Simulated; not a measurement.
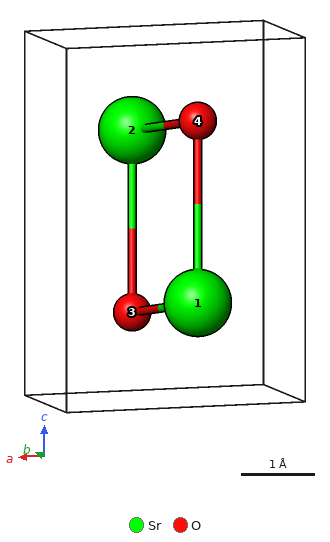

**Figure 1.** The structure (ball-and-stick view of the cell of the calculation, seen at an oblique angle; atoms are numbered from 1 in the order of the input). Near neighbours in the crystal (not all of them lie inside the picture): Sr has 5 O at 2.40 to 2.50 Å; O has 5 Sr at 2.40 to 2.50 Å.

**SrO: single-point calculation**

The run: single-point calculation of SrO (4 atoms in the cell). Method and program: DFT, PBE, plane waves, PAW, no spin polarisation.

The structure was built on a prototype by a generator. The geometry comes from this level: r2SCAN (a point of a series of volumes). It belongs to a series of runs on one base structure; here: volume -8%. Figures and captions count atoms from 1; the log counts them from 0 in places.

Input file:
```yaml
crystal:
  lattice:
    - [4.1529788699, 0.0, 0.0]
    - [-2.076489435, 3.5965852027, 0.0]
    - [0.0, 0.0, 5.0034413754]
  atoms:
    - { symbol: Sr, position: [0.3333333333, 0.6666666667, 0.25] }
    - { symbol: Sr, position: [0.6666666667, 0.3333333333, 0.75] }
    - { symbol: O, position: [0.6666666667, 0.3333333333, 0.25] }
    - { symbol: O, position: [0.3333333333, 0.6666666667, 0.75] }
kpoints:
  mp_grid: { grid: [6, 6, 2] }
hamiltonian:
  xc: pbe
scf:
  occupations: { method: fermi_dirac, width: 0.02 }
  n_extra_bands: 5
output:
  forces: true
  stress: true
  eigenvalues: true
basis:
  ecutwfc: 260
```

Command:
```bash
dft run input.yaml --threads 2 --pin off --max-ram 2764MiB --backend cpu --events-out ev --progress --plain --runs-dir out
```

What the program printed:
```
Warning: basis.ecutwfc = 260 eV is below the records' recommended 420 eV, and the density's cutoff is lower with it unless basis.ecutrho_ratio is high enough to keep the records' density cutoff: compare with a run at a higher cutoff
scf.n_extra_bands = 5 over 16 filled bands (N_el = 32.0): the run solves 21 bands
Engine: dft, aarch64-unknown-linux-gnu
Pseudopotentials: kind: paw
Pseudopotential: Sr, paw, valence charge 10, recommended cutoff 420 eV (normal), Sr.paw
Pseudopotential: O, paw, valence charge 6, recommended cutoff 420 eV (normal), O.paw
Functional definition: PBE
  parameter kappa = 0.804
  parameter beta = 0.06672455060314922
  exchange = pbe_x(kappa = kappa, mu = beta*pi^2/3)
  correlation = pbe_c(beta = beta)
Crystal: 4 atoms, lattice volume = 74.734 Å³
Basis set: ecut = 260 eV, 733 PW (Γ), exchange–correlation on 48×48×54 points (8 copies of the dense FFT grid, shifted against one another)
Bands: 21, of which v1, the nominal top of the filled ones, is band 16 counted from 1 (15 counted from 0)
Symmetry: 24 space group operations
Space group: P63/mmc (ITA 194), of the structure as read, at distance tolerance 4.2e-5 Å
k-points: 14 of 72
Non-local potential: Sr, projectors of the file, l = 0: 3, l = 1: 2, l = 2: 2
Non-local potential: O, projectors of the file, l = 0: 2, l = 1: 2, l = 2: 1
PAW form: soft (Blöchl's): semilocal exchange-correlation on the pseudo side does not see the compensation charge
PAW one-centre angular grid: Sr, 110 points (default); XC on 64 Gauss nodes
PAW one-centre angular grid: O, 110 points (default); XC on 64 Gauss nodes
Initial density: superposition of atomic densities (neutral atoms: chi_scale 0, normalization atom), corrected by the library's trained network
Initial wavefunctions: pseudopotential atomic-orbital guess
Functional: x = pbe(κ = 0.804, μ = 0.2195149727645171), c = pbe(β = 0.06672455060314922)
SCF iter   1: F=—  HF=-8226.054485 eV  |F-HF|=—  |Δ(HF+E_count)|=         —  Δρ=3.19e-2  dr2=2.60e-1  ethr=1.77e-3  ⟨swp⟩=8.4  Hψ=1703  notcnv=0
preconditioner: auto → Resta (q_TF=auto, 2.369 Å⁻¹)  ε∞=3.3  [insulator: Δε(μ)=2.682 eV  Ē_g=15.089 eV  σ=0.020 eV  W_gap=1.00  n_scr=20 (ndim 8)  ℏωp=22.7 eV  f_vac=0.097  D(μ)=0.00/eV (n_scr^D=0)  ε∞_Penn≈3.3]
SCF iter   2: F=—  HF=-8226.022088 eV  |F-HF|=—  |Δ(HF+E_count)|=   3.24e-2  Δρ=1.23e-2  dr2=7.04e-2  ethr=8.11e-4  ⟨swp⟩=2.0  Hψ=649  notcnv=0  defer=13
SCF iter   3: F=—  HF=-8226.018080 eV  |F-HF|=—  |Δ(HF+E_count)|=   4.01e-3  Δρ=7.08e-3  dr2=7.39e-3  ethr=2.20e-4  ⟨swp⟩=2.0  Hψ=417  notcnv=0  defer=14
SCF iter   4: F=—  HF=-8226.021757 eV  |F-HF|=—  |Δ(HF+E_count)|=   3.68e-3  Δρ=4.86e-4  dr2=3.67e-5  ethr=2.31e-5  ⟨swp⟩=2.1  Hψ=429  notcnv=0  defer=14
SCF iter   5: F=—  HF=-8226.021936 eV  |F-HF|=—  |Δ(HF+E_count)|=   1.78e-4  Δρ=5.06e-5  dr2=6.93e-7  ethr=1.15e-7  ⟨swp⟩=2.0  Hψ=479  notcnv=0  defer=14
SCF iter   6: F=-8226.021938 eV  HF=-8226.021938 eV  |F-HF|=2.35e-7  |Δ(HF+E_count)|=   2.28e-6  Δρ=9.67e-6  dr2=8.43e-8  ethr=3.13e-10  ⟨swp⟩=10.1  Hψ=1565  notcnv=0
SCF 1 converged in 6 iterations: F = -8226.021938 eV  dr2 = 8.43e-8
  greatest PAW one-centre occupation: 0.986 electrons in one spin orbital (limit 2), on the Sr atom at site 1 (counted from 0), in its partial waves of l = 0
SCF converged after 6 iterations
Free energy (F): -8226.021938 eV
Harris-Foulkes:  -8226.021938 eV  (|F-HF|=2.35e-7)
Internal energy: -8226.021938 eV  (E = F + TS)
E sigma→0 (E₀):  -8226.021938 eV
Fermi energy:    8.283683 eV
--- Per-component energies (eV) ---
  E_band       = -148.682839
  E_kinetic    = 863.539123
  E_local      = -2017.504985  (includes V_loc(G=0)·N_el)
  E_nonlocal   = 488.777428
  E_hartree    = 594.575748
  E_xc         = -503.555184
  E_vxc        = -524.636736  (∫ρ·V_xc dr)
  E_paw        = -5701.144589  (= ΣΔE_a)
  E_vpaw       = -148.027766  (= ΣTr[D̂ρ^β])
  E_aug_tail   = 0.026396  (compensation charges beyond the density's cutoff)
  E_ewald      = -1950.735875
  E_smearing   = -0.000000  (= −TS)
  E_closure    = -0.000000  (closes the sum)
  Σ components = -8226.021938   (vs F -8226.021938, Δ=0.00e0)
--- Forces (eV/Å), atoms counted from 1 ---
  atom   1  Sr     0.00000000     0.00000000     0.00000000
  atom   2  Sr    -0.00000000    -0.00000000     0.00000000
  atom   3  O     -0.00000000    -0.00000000     0.00000000
  atom   4  O      0.00000000     0.00000000     0.00000000
  max |Σ_I F_I| component: 1.11e-16 eV/Å
--- Stress (GPa, compression-positive) ---
        8.828194       0.000000       0.000000
        0.000000       8.828194       0.000000
        0.000000       0.000000      10.802698
  P = ⅓ Tr σ = 9.4864 GPa (94.864 kbar)
--- Band table (eV; the first three rows and the last of 14) ---
  k-point 0: bands = ["-25.2056", "-24.9639", "-8.5801", "-8.5155", "-7.9178", "-7.3840", "-7.3840", "-6.9964", "-6.9964", "-6.7670", "5.6525", "5.6525", "5.8611", "5.8611", "6.7351", "6.7979", "9.7139", "13.1870", "13.1870", "14.4327", "15.3690"]
  k-point 1: bands = ["-25.0836", "-25.0836", "-9.2243", "-9.2243", "-7.1900", "-7.1900", "-7.1900", "-7.1900", "-6.3553", "-6.3553", "5.5888", "5.5888", "5.6057", "5.6057", "5.6057", "5.6057", "11.4525", "11.4525", "15.1471", "15.1471", "15.1471"]
  k-point 2: bands = ["-25.1848", "-24.9705", "-8.9593", "-8.8563", "-7.8453", "-7.4343", "-6.9939", "-6.9667", "-6.8324", "-6.6483", "5.4896", "5.8388", "5.9306", "6.0552", "6.6904", "6.7084", "10.4814", "12.7974", "12.9310", "14.9161", "15.0175"]
  k-point 13: bands = ["-25.0494", "-25.0494", "-10.0318", "-10.0318", "-7.4244", "-7.4244", "-6.8204", "-6.8204", "-5.6526", "-5.6526", "5.1659", "5.1659", "5.8943", "5.8943", "6.5792", "6.5792", "11.3507", "11.3507", "14.7791", "14.7791", "15.3009"]
```

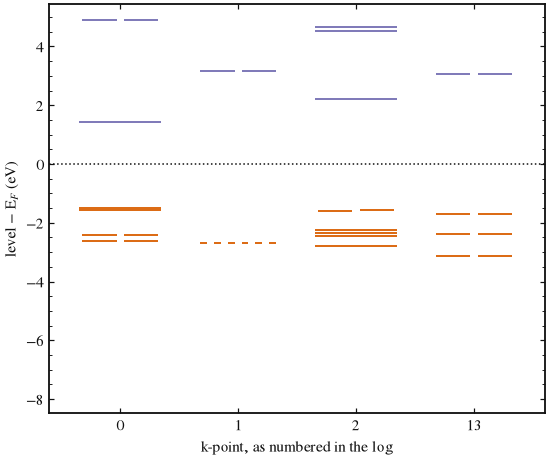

**Figure 2.** Kohn–Sham levels near the Fermi level (dotted) at the few k-points that the log prints; levels within 0.02 eV of each other stand side by side. Among these points the highest filled and lowest empty levels are 2.92 eV apart; the gap on the full mesh, 2.88 eV, has an edge at a point that isn't printed.

Summary:

| quantity | value |
| --- | --- |
| outcome | converged |
| space group (tolerance 0.01 Å) | P6₃/mmc (194) |
| electrons treated | 32 |
| free energy | −8226.0219 eV |
| Fermi energy | 8.284 eV |
| gap on the k-point mesh | 2.88 eV |
| pressure | 9.49 GPa |
| largest force (length of the vector) | under 0.001 eV/Å |
| hardware | 2 threads of Arm Neoverse V1, 24 GiB of memory available, shared host |
| wall time | 0.53 s (CPU time 0.91 s) |
| peak memory | 0.26 GiB |

The program warns: the cutoff is below the recommended one.
